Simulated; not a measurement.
## blue phosphorene on NbC(111): work function and capacitance

Aim: how a film of blue phosphorene changes the work function of NbC(111), and how thick it looks to a field.

Program: an electronic-structure code. Level of theory: plane-wave DFT, PBE-D3(BJ), built-in PAW. Results are calculated unless marked as measured.

## 1. The starting structure

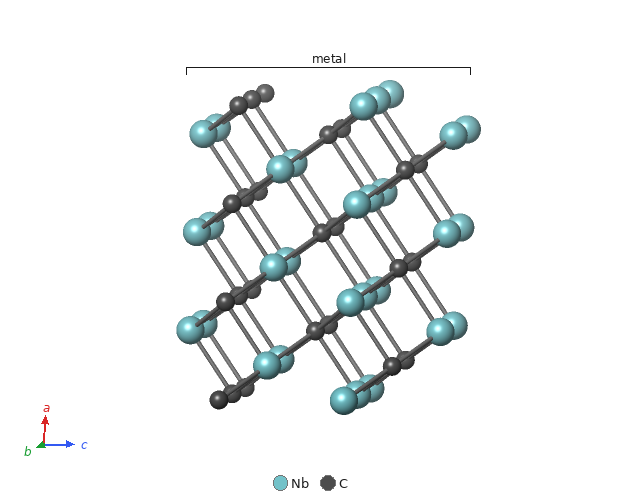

The starting structure, seen from the side, with the c axis across the page (niobium teal, carbon dark grey). 3×2×1 cells are drawn. Some periodic images of atoms are drawn too.

The cell holds 7 atoms: 4 Nb and 3 C. Cell: a = 3.280 Å, b = 3.280 Å, c = 25.516 Å, α = 90.0°, β = 90.0°, γ = 120.0°. Vacuum lies along c.

## 2. The bare metal

The metal alone, strained to the film's lattice, gives the work function from which the change is counted. The dipole correction removes the false field that a one-sided slab makes across the periodic vacuum, so each face gets a flat vacuum level of its own.

input.yaml

```yaml
crystal:
  lattice:
    - [3.28, 0.0, 0.0]
    - [-1.64, 2.8405633244, 0.0]
    - [0.0, 0.0, 25.5162825144]
  atoms:
    - { symbol: Nb, position: [0.66666667, 0.33333333, 0.3527159568] }
    - { symbol: C, position: [0.0, 0.0, 0.4018106378] }
    - { symbol: Nb, position: [0.33333333, 0.66666667, 0.4509053189] }
    - { symbol: C, position: [0.66666667, 0.33333333, 0.5] }
    - { symbol: Nb, position: [0.0, 0.0, 0.5490946811] }
    - { symbol: C, position: [0.33333333, 0.66666667, 0.5981893622] }
    - { symbol: Nb, position: [0.66666667, 0.33333333, 0.6472840432] }
kpoints:
  mp_grid: { grid: [12, 12, 1] }
hamiltonian:
  xc: pbe
  dispersion: d3bj
scf:
  occupations: { method: fermi_dirac, width: 0.1 }
  convergence: { dr2_threshold: 1.0e-09 }
efield:
  axis: 3
  dipole_correction: true
  ramp_position: 0.97
  ramp_width: 0.06
relax:
  f_tol: 0.01
  max_steps: 90
  constraints: [{ sites: [0, 1, 2] }]
output:
  write_potential: true
  write_density: true
  volumetric_format: npy
```

On the command line:

```bash
$ dft run input.yaml --threads 4 --pin off --max-ram 8192MiB --backend cpu --events-out ev --progress --plain --runs-dir out
```

Numbers of over 12 decimals in the logs are rounded to 6 here.

The program printed:

```text
Engine: dft, x86_64-unknown-linux-gnu
Pseudopotentials: kind: paw
Pseudopotential: Nb, paw, valence charge 13, recommended cutoff 420 eV (normal), Nb.paw
Pseudopotential: C, paw, valence charge 4, recommended cutoff 420 eV (normal), C.paw
Functional definition: PBE
  parameter kappa = 0.804
  parameter beta = 0.066725
  exchange = pbe_x(kappa = kappa, mu = beta*pi^2/3)
  correlation = pbe_c(beta = beta)
Crystal: 7 atoms, lattice volume = 237.736 Å³
Basis set: ecut = 420 eV, 4729 PW (Γ), exchange–correlation on 48×48×360 points (8 copies of the dense FFT grid, shifted against one another)
Bands: 39, of which v1, the nominal top of the filled ones, is band 32 counted from 1 (31 counted from 0)
Symmetry: 6 space group operations
k-points: 19 of 144 (time reversal used)
Non-local potential: Nb, projectors of the file, l = 0: 3, l = 1: 2, l = 2: 2, l = 3: 1
Non-local potential: C, projectors of the file, l = 0: 2, l = 1: 2, l = 2: 1
PAW form: soft (Blöchl's): semilocal exchange-correlation on the pseudo side does not see the compensation charge
PAW one-centre angular grid: Nb, 590 points (default); XC on 64 Gauss nodes
PAW one-centre angular grid: C, 110 points (default); XC on 64 Gauss nodes
Initial density: superposition of atomic densities (neutral atoms: chi_scale 0, normalization atom), corrected by the library's trained network
Initial wavefunctions: pseudopotential atomic-orbital guess
Functional: x = pbe(κ = 0.804, μ = 0.219515), c = pbe(β = 0.066725)
SCF iter   1: F=—  HF=-18965.363157 eV  |F-HF|=—  |Δ(HF+E_count)|=         —  Δρ=4.48e-3  dr2=1.38e-1  ethr=1.77e-3  p=0.000 e·Å  D=1.25e-13 V/Å  ΔV_dip=-0.00 eV  dr2_dipole=8.79e-8  V_vac-E_F(+/−)=4.65/4.65 eV  ⟨swp⟩=7.4  Hψ=3521  notcnv=0
efield: sawtooth ramp at fractional position 0.9700 (set: `efield.ramp_position`, or a place that a band, a saddle search or an elastic batch's reference lends), width 0.0600; the density the first Hamiltonian is built on has a dipole p = 0.000 e·Å; the dipole correction subtracts the counter field D = 1.25e-13 V/Å, which shifts the + side's vacuum level by -0.00 eV against the − side's; the planar-averaged density in the ramp window peaks in size at 2.3e-5 e/Å³
preconditioner: auto → LDOS  [metal: Δε(μ)=0.028 eV  Ē_g=6.065 eV  σ=0.100 eV  W_gap=0.07  n_scr=16 (ndim 8)  ℏωp=13.6 eV  f_vac=0.540  D(μ)=3.83/eV (n_scr^D=12)  β→1.0]
SCF iter   2: F=—  HF=-18965.358945 eV  |F-HF|=—  |Δ(HF+E_count)|=   4.21e-3  Δρ=3.97e-3  dr2=1.26e-1  ethr=2.15e-4  p=-0.000 e·Å  D=-9.68e-6 V/Å  ΔV_dip=0.00 eV  dr2_dipole=2.85e-8  V_vac-E_F(+/−)=4.48/4.48 eV  ⟨swp⟩=2.1  Hψ=1331  notcnv=0
SCF iter   3: F=—  HF=-18965.345857 eV  |F-HF|=—  |Δ(HF+E_count)|=   1.31e-2  Δρ=1.25e-3  dr2=8.60e-3  ethr=1.97e-4  p=-0.000 e·Å  D=-4.26e-6 V/Å  ΔV_dip=0.00 eV  dr2_dipole=4.45e-8  V_vac-E_F(+/−)=4.51/4.51 eV  ⟨swp⟩=2.1  Hψ=1169  notcnv=0
SCF iter   4: F=—  HF=-18965.344909 eV  |F-HF|=—  |Δ(HF+E_count)|=   9.48e-4  Δρ=5.43e-4  dr2=1.64e-3  ethr=1.34e-5  p=-0.000 e·Å  D=-1.08e-6 V/Å  ΔV_dip=0.00 eV  dr2_dipole=7.28e-11  V_vac-E_F(+/−)=4.47/4.47 eV  ⟨swp⟩=3.2  Hψ=1299  notcnv=0
SCF iter   5: F=—  HF=-18965.344715 eV  |F-HF|=—  |Δ(HF+E_count)|=   1.94e-4  Δρ=1.39e-4  dr2=1.09e-4  ethr=2.56e-6  p=-0.000 e·Å  D=-2.87e-7 V/Å  ΔV_dip=0.00 eV  dr2_dipole=8.38e-10  V_vac-E_F(+/−)=4.45/4.45 eV  ⟨swp⟩=2.1  Hψ=1046  notcnv=0
SCF iter   6: F=—  HF=-18965.344739 eV  |F-HF|=—  |Δ(HF+E_count)|=   2.40e-5  Δρ=5.12e-5  dr2=8.36e-6  ethr=1.71e-7  p=0.000 e·Å  D=1.82e-8 V/Å  ΔV_dip=-0.00 eV  dr2_dipole=2.37e-14  V_vac-E_F(+/−)=4.42/4.42 eV  ⟨swp⟩=2.6  Hψ=1168  notcnv=0
SCF iter   7: F=—  HF=-18965.344742 eV  |F-HF|=—  |Δ(HF+E_count)|=   3.37e-6  Δρ=2.64e-5  dr2=3.76e-6  ethr=1.31e-8  p=-0.000 e·Å  D=-3.86e-9 V/Å  ΔV_dip=0.00 eV  dr2_dipole=8.71e-11  V_vac-E_F(+/−)=4.42/4.42 eV  ⟨swp⟩=2.4  Hψ=1318  notcnv=0
SCF iter   8: F=—  HF=-18965.344568 eV  |F-HF|=—  |Δ(HF+E_count)|=   1.74e-4  Δρ=1.07e-5  dr2=3.49e-7  ethr=5.88e-9  p=-0.000 e·Å  D=-7.11e-9 V/Å  ΔV_dip=0.00 eV  dr2_dipole=6.40e-12  V_vac-E_F(+/−)=4.42/4.42 eV  ⟨swp⟩=2.1  Hψ=1057  notcnv=0
SCF iter   9: F=—  HF=-18965.344569 eV  |F-HF|=—  |Δ(HF+E_count)|=   3.43e-7  Δρ=2.86e-6  dr2=3.33e-8  ethr=5.46e-10  p=-0.000 e·Å  D=-1.50e-8 V/Å  ΔV_dip=0.00 eV  dr2_dipole=1.29e-15  V_vac-E_F(+/−)=4.42/4.42 eV  ⟨swp⟩=2.8  Hψ=1166  notcnv=0
SCF iter  10: F=—  HF=-18965.344569 eV  |F-HF|=—  |Δ(HF+E_count)|=   5.24e-8  Δρ=9.49e-7  dr2=3.12e-9  ethr=5.21e-11  p=-0.000 e·Å  D=-2.00e-8 V/Å  ΔV_dip=0.00 eV  dr2_dipole=7.09e-14  V_vac-E_F(+/−)=4.42/4.42 eV  ⟨swp⟩=2.9  Hψ=1412  notcnv=0
SCF iter  11: F=-18965.344569 eV  HF=-18965.344569 eV  |F-HF|=7.46e-10  |Δ(HF+E_count)|=   2.67e-9  Δρ=2.41e-7  dr2=1.23e-10  ethr=1.56e-12  p=-0.000 e·Å  D=-8.47e-9 V/Å  ΔV_dip=0.00 eV  dr2_dipole=3.97e-15  V_vac-E_F(+/−)=4.42/4.42 eV  ⟨swp⟩=9.1  Hψ=4977  notcnv=0
SCF 1 converged in 11 iterations: F = -18965.344569 eV  dr2 = 1.23e-10
  greatest PAW one-centre occupation: 0.998 electrons in one spin orbital (limit 2), on the Nb atom at site 2 (counted from 0), in its partial waves of l = 0
relax step   1: F+E_penalty+E_count = -18965.34456859 eV  Δ(F+E_penalty+E_count) = +0.000e0 eV  max|allowed force component| = 2.105e0 eV/Å  Δτ_max = 0.0000 Å  (11 SCF iters, accepted)
Initial density: handed on by an earlier stage of this run
Initial wavefunctions: those handed on with the density
iter 1 solved again at ethr=2.84e-3 eV; its pass at ethr=3.10e-3 eV (dr2=1.82e0 eV) is discarded
SCF iter   1: F=—  HF=-18965.553209 eV  |F-HF|=—  |Δ(HF+E_count)|=         —  Δρ=1.28e-2  dr2=2.06e0  ethr=2.84e-3  p=-0.000 e·Å  D=-5.22e-8 V/Å  ΔV_dip=0.00 eV  dr2_dipole=2.92e-1  V_vac-E_F(+/−)=4.54/4.54 eV  ⟨swp⟩=1.1  Hψ=2865  notcnv=0
efield: sawtooth ramp at fractional position 0.9700 (set: `efield.ramp_position`, or a place that a band, a saddle search or an elastic batch's reference lends), width 0.0600; the density the first Hamiltonian is built on has a dipole p = -0.000 e·Å; the dipole correction subtracts the counter field D = -5.22e-8 V/Å, which shifts the + side's vacuum level by +0.00 eV against the − side's; the planar-averaged density in the ramp window peaks in size at 5.3e-7 e/Å³
preconditioner: auto → LDOS  [metal: Δε(μ)=0.032 eV  Ē_g=6.159 eV  σ=0.100 eV  W_gap=0.08  n_scr=16 (ndim 8)  ℏωp=13.6 eV  f_vac=0.551  D(μ)=4.72/eV (n_scr^D=14)  β→1.0]
[...]
SCF iter  10: F=—  HF=-18965.555417 eV  |F-HF|=—  |Δ(HF+E_count)|=   3.78e-9  Δρ=6.71e-7  dr2=4.03e-9  ethr=1.63e-11  p=0.005 e·Å  D=3.97e-3 V/Å  ΔV_dip=-0.10 eV  dr2_dipole=3.09e-10  V_vac-E_F(+/−)=4.33/4.43 eV  ⟨swp⟩=2.7  Hψ=1356  notcnv=0
SCF iter  11: F=-18965.555417 eV  HF=-18965.555417 eV  |F-HF|=4.80e-10  |Δ(HF+E_count)|=  1.78e-10  Δρ=3.31e-7  dr2=8.91e-10  ethr=1.56e-12  p=0.005 e·Å  D=3.98e-3 V/Å  ΔV_dip=-0.10 eV  dr2_dipole=1.28e-10  V_vac-E_F(+/−)=4.33/4.43 eV  ⟨swp⟩=6.7  Hψ=4868  notcnv=0
SCF 3 converged in 11 iterations: F = -18965.555417 eV  dr2 = 8.91e-10
relax step   3: F+E_penalty+E_count = -18965.55541713 eV  Δ(F+E_penalty+E_count) = -1.343e-1 eV  max|allowed force component| = 4.243e-1 eV/Å  Δτ_max = 0.0739 Å  (11 SCF iters, accepted)
[...]
relax step   4: F+E_penalty+E_count = -18965.56490142 eV  Δ(F+E_penalty+E_count) = -9.484e-3 eV  max|allowed force component| = 5.610e-2 eV/Å  Δτ_max = 0.0372 Å  (9 SCF iters, accepted)
[...]
relax step   5: F+E_penalty+E_count = -18965.56506396 eV  Δ(F+E_penalty+E_count) = -1.625e-4 eV  max|allowed force component| = 2.445e-2 eV/Å  Δτ_max = 0.0145 Å  (9 SCF iters, accepted)
SCF iter   1: F=—  HF=-18965.565486 eV  |F-HF|=—  |Δ(HF+E_count)|=         —  Δρ=4.45e-4  dr2=3.37e-3  ethr=5.08e-5  p=0.007 e·Å  D=5.00e-3 V/Å  ΔV_dip=-0.13 eV  dr2_dipole=1.16e-3  V_vac-E_F(+/−)=4.32/4.45 eV  ⟨swp⟩=1.4  Hψ=1065  notcnv=0
efield: sawtooth ramp at fractional position 0.9700 (set: `efield.ramp_position`, or a place that a band, a saddle search or an elastic batch's reference lends), width 0.0600; the density the first Hamiltonian is built on has a dipole p = 0.007 e·Å; the dipole correction subtracts the counter field D = 5.00e-3 V/Å, which shifts the + side's vacuum level by -0.13 eV against the − side's; the planar-averaged density in the ramp window peaks in size at 9.0e-7 e/Å³
preconditioner: auto → LDOS  [metal: Δε(μ)=0.048 eV  Ē_g=6.077 eV  σ=0.100 eV  W_gap=0.12  n_scr=16 (ndim 8)  ℏωp=13.6 eV  f_vac=0.547  D(μ)=4.50/eV (n_scr^D=14)  β→1.0]
SCF iter   2: F=—  HF=-18965.565394 eV  |F-HF|=—  |Δ(HF+E_count)|=   9.22e-5  Δρ=2.02e-4  dr2=1.61e-4  ethr=5.27e-6  p=0.006 e·Å  D=4.93e-3 V/Å  ΔV_dip=-0.13 eV  dr2_dipole=2.06e-6  V_vac-E_F(+/−)=4.32/4.45 eV  ⟨swp⟩=1.2  Hψ=911  notcnv=0
SCF iter   3: F=—  HF=-18965.565365 eV  |F-HF|=—  |Δ(HF+E_count)|=   2.81e-5  Δρ=1.23e-4  dr2=5.63e-5  ethr=2.52e-7  p=0.006 e·Å  D=4.90e-3 V/Å  ΔV_dip=-0.13 eV  dr2_dipole=1.29e-7  V_vac-E_F(+/−)=4.32/4.44 eV  ⟨swp⟩=3.1  Hψ=1449  notcnv=0
SCF iter   4: F=—  HF=-18965.565356 eV  |F-HF|=—  |Δ(HF+E_count)|=   9.02e-6  Δρ=1.62e-5  dr2=1.49e-6  ethr=8.79e-8  p=0.006 e·Å  D=4.92e-3 V/Å  ΔV_dip=-0.13 eV  dr2_dipole=9.99e-8  V_vac-E_F(+/−)=4.32/4.44 eV  ⟨swp⟩=2.1  Hψ=1077  notcnv=0
SCF iter   5: F=—  HF=-18965.565184 eV  |F-HF|=—  |Δ(HF+E_count)|=   1.73e-4  Δρ=5.90e-6  dr2=1.75e-7  ethr=2.32e-9  p=0.006 e·Å  D=4.93e-3 V/Å  ΔV_dip=-0.13 eV  dr2_dipole=1.20e-8  V_vac-E_F(+/−)=4.32/4.44 eV  ⟨swp⟩=2.1  Hψ=1312  notcnv=0
SCF iter   6: F=—  HF=-18965.565184 eV  |F-HF|=—  |Δ(HF+E_count)|=   7.54e-8  Δρ=2.09e-6  dr2=1.99e-8  ethr=2.74e-10  p=0.006 e·Å  D=4.94e-3 V/Å  ΔV_dip=-0.13 eV  dr2_dipole=4.42e-10  V_vac-E_F(+/−)=4.32/4.44 eV  ⟨swp⟩=2.2  Hψ=1142  notcnv=0
SCF iter   7: F=—  HF=-18965.565184 eV  |F-HF|=—  |Δ(HF+E_count)|=   1.98e-8  Δρ=8.36e-7  dr2=3.26e-9  ethr=3.11e-11  p=0.007 e·Å  D=4.95e-3 V/Å  ΔV_dip=-0.13 eV  dr2_dipole=2.46e-10  V_vac-E_F(+/−)=4.32/4.44 eV  ⟨swp⟩=2.4  Hψ=1193  notcnv=0
SCF iter   8: F=-18965.565184 eV  HF=-18965.565184 eV  |F-HF|=4.77e-10  |Δ(HF+E_count)|=   2.42e-9  Δρ=4.21e-7  dr2=7.14e-10  ethr=1.56e-12  p=0.007 e·Å  D=4.96e-3 V/Å  ΔV_dip=-0.13 eV  dr2_dipole=1.17e-11  V_vac-E_F(+/−)=4.32/4.44 eV  ⟨swp⟩=9.2  Hψ=4939  notcnv=0
SCF 6 converged in 8 iterations: F = -18965.565184 eV  dr2 = 7.14e-10
relax step   6: F+E_penalty+E_count = -18965.56518396 eV  Δ(F+E_penalty+E_count) = -1.200e-4 eV  max|allowed force component| = 7.396e-4 eV/Å  Δτ_max = 0.0054 Å  (8 SCF iters, accepted)
NSCF: frozen V_eff on 19 k-points
the band table was solved once a step of the walk had ended and its energy, with any forces and stress, was formed, with the checks that follow a solve (3258 applications of the Hamiltonian). They found nothing against the state; the energy, forces and stress were not computed again (output.eigenvalues in the input reference)
WARN: The output density's exchange-correlation potential varies sharply where the density is thin. Do not read a vacuum level from v_tot or v_xc, or from such a field of the output density. On a cell that repeats whose density bears no net charge and no dipole along the vacuum's axis use v_es (v_loc + v_h of the components); under efield.dipole_correction with no amplitude use v_es + v_field, which holds any externa [...]
SCF converged after 8 iterations
Free energy (F): -18965.565184 eV
Harris-Foulkes:  -18965.565184 eV  (|F-HF|=4.77e-10)
Internal energy: -18965.416222 eV  (E = F + TS)
E sigma→0 (E₀):  -18965.490703 eV
Entropy (-TS):   -0.148962 eV (-21.280 meV/atom)
Fermi energy:    3.934322 eV
Dipole field:    D = 0.004953 V/Å  (p = 0.006507 e·Å, saw-weighted, corrected)
Work function:   Φ+ = 4.3182 eV   Φ− = 4.4446 eV
Levels:          The Fermi level and band energies are counted from a zero that moves with the ramp; work functions are not
--- Per-component energies (eV) ---
  E_band       = -1093.662509
  E_kinetic    = 1827.455556
  E_local      = -71327.220001  (includes V_loc(G=0)·N_el)
  E_nonlocal   = 552.373890
  E_hartree    = 34661.488411
  E_xc         = -842.405962
  E_vxc        = -1025.317225  (∫ρ·V_xc dr)
  E_paw        = -12586.808140  (= ΣΔE_a)
  E_vpaw       = -443.933257  (= ΣTr[D̂ρ^β])
  E_aug_tail   = 0.000056  (compensation charges beyond the density's cutoff)
  E_efield     = 0.000016  (sawtooth field / dipole correction)
  E_vefield    = 0.003649  (∫n·V_field dr)
  E_ewald      = 28752.366691
  E_disp       = -2.666739  (pairwise vdW)
  E_smearing   = -0.148962  (= −TS)
  E_closure    = 0.000000  (closes the sum)
  Σ components = -18965.565184   (vs F -18965.565184, Δ=0.00e0)
--- Forces (eV/Å), atoms counted from 1 ---
  atom   1  Nb    -0.00000000     0.00000000     1.96749172
  atom   2  C      0.00000000    -0.00000000    -1.44939789
  atom   3  Nb     0.00000000    -0.00000000    -0.51975948
  atom   4  C     -0.00000000     0.00000000     0.00029193
  atom   5  Nb    -0.00000000     0.00000000     0.00059360
  atom   6  C     -0.00000000     0.00000000     0.00004878
  atom   7  Nb     0.00000000    -0.00000000     0.00073961
  max |Σ_I F_I| component: 8.29e-6 eV/Å
--- Band table (eV; the first three rows and the last of 19) ---
  k-point 0: bands = [... 28 lower, 2.9118, 2.9118, 3.2856, 3.4816, 3.6027, 3.9737, 3.9737, 4.6844, ... 3 higher]
  k-point 1: bands = [... 28 lower, 2.7213, 3.0974, 3.1953, 3.5165, 3.7257, 4.0087, 4.0254, 4.4663, ... 3 higher]
  k-point 2: bands = [... 28 lower, 2.2009, 3.1105, 3.2991, 3.5584, 3.8359, 4.1698, 4.2384, 4.5607, ... 3 higher]
  k-point 18: bands = [... 28 lower, 3.0444, 3.2663, 3.5901, 3.6047, 4.5374, 5.2235, 5.3334, 5.3599, ... 3 higher]
--- Relaxed structure (6 steps of the walk, 6 accepted, 0 SCFs on fresh bases) ---
  F+E_penalty+E_count = -18965.56518396 eV   max|allowed force component| = 7.396e-4 eV/Å
  atoms:
    - { symbol: Nb, position: [0.666667, 0.333333, 0.352716] }
    - { symbol: C, position: [5.211250928537753e-17, 5.2867763131549054e-17, 0.401811] }
    - { symbol: Nb, position: [0.333333, 0.666667, 0.450905] }
    - { symbol: C, position: [0.666667, 0.333333, 0.500541] }
    - { symbol: Nb, position: [5.211250928537799e-17, 5.286776313154867e-17, 0.550222] }
    - { symbol: C, position: [0.333333, 0.666667, 0.601758] }
    - { symbol: Nb, position: [0.666667, 0.333333, 0.642691] }
```

It took 73 s on 4 threads of Intel Xeon at 2.50GHz (Skylake/Cascade Lake), shared host; peak memory 0.64 GiB; 2.9 min of CPU time.

Step by step:

| step | energy less that of the first step (eV) | largest force component (eV/Å) |
| --- | --- | --- |
| 1 | 0.0000 | 2.1051 |
| 2 | -0.0766 | 1.9376 |
| 3 | -0.2108 | 0.4243 |
| 4 | -0.2203 | 0.0561 |
| 5 | -0.2205 | 0.0245 |
| 6 | -0.2206 | 0.0007 |

The run keeps the 6 symmetry operations that it works with, so distortions that break them were not tested.

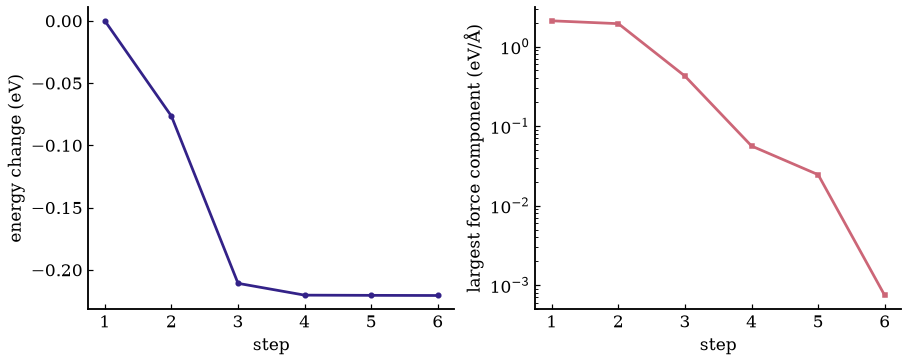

Energy and largest force along the relaxation.

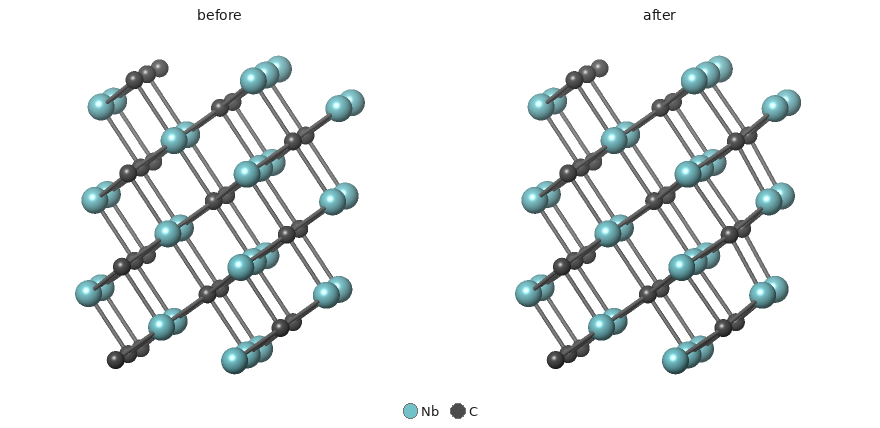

Before and after, at one scale.

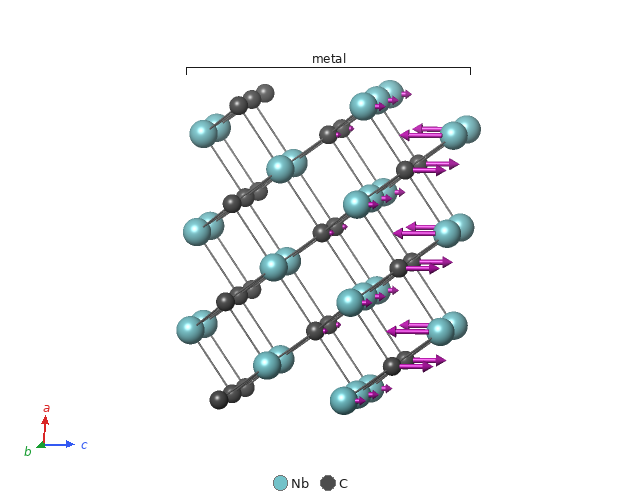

Displacements in the relaxation, exaggerated; the longest in the cell stands for 0.12 Å. 3×2×1 cells are drawn. Some periodic images of atoms are drawn too.

The atoms that moved most (Å):

| atom | dx | dy | dz | length |
| --- | --- | --- | --- | --- |
| Nb7 | 0.000 | 0.000 | -0.117 | 0.117 |
| C6 | 0.000 | 0.000 | 0.091 | 0.091 |
| Nb5 | 0.000 | 0.000 | 0.029 | 0.029 |
| C4 | 0.000 | 0.000 | 0.014 | 0.014 |

This step gave:

```
energy at zero smearing        : -18965.4907 eV
work function, upper face      : 4.318 eV
work function, lower face      : 4.445 eV
dipole along the normal        : 0.006507 e·Å
step between the vacuum levels : -0.1264 eV
```

Running mean over 2.505 and then 4.44 Å of the planar mean; the ramp of the sawtooth is left out. Table of electron's electrostatic potential energy less the Fermi level by z:

| z (Å) | electron's electrostatic potential energy less the Fermi level (eV) |
| --- | --- |
| 3 | 4.44 |
| 4 | 4.41 |
| 5 | 4.16 |
| 6 | 2.67 |
| 7 | -0.256 |
| 8 | -3.80 |
| 9 | -7.34 |
| 10 | -10.2 |
| 11 | -11.4 |
| 12 | -11.7 |
| 13 | -11.9 |
| 14 | -12.0 |
| 15 | -11.3 |
| 16 | -9.16 |
| 17 | -5.73 |
| 18 | -1.94 |
| 19 | 1.47 |
| 20 | 3.66 |
| 21 | 4.24 |
| 22 | 4.31 |

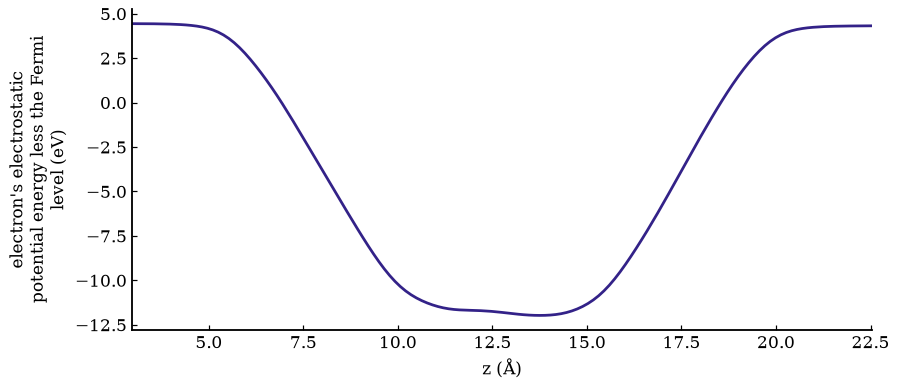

Electron's electrostatic potential energy less the Fermi level against z.

The relaxation took 6 steps and lowered the energy by 0.22 eV; the largest force on the free atoms ends at 7.4e-4 eV/Å.

The work function of the upper face is 4.32 eV.

[end of part 1 of 5]

[Logs are printed without paths, hosts, clocks, repeated set-up lines and the standing remarks that a program may print on its own settings, such as how far it seeks lower states.]

[Hosts, paths, dates, database ids (printed as entryN), source tags and the programs' standing remarks are cut or masked in the printed files.]

[Maps of the electrostatic potential energy from the program leave out the sawtooth potential of an applied field or a dipole correction, so their vacuum need not be flat; planar profiles and work functions include it.]
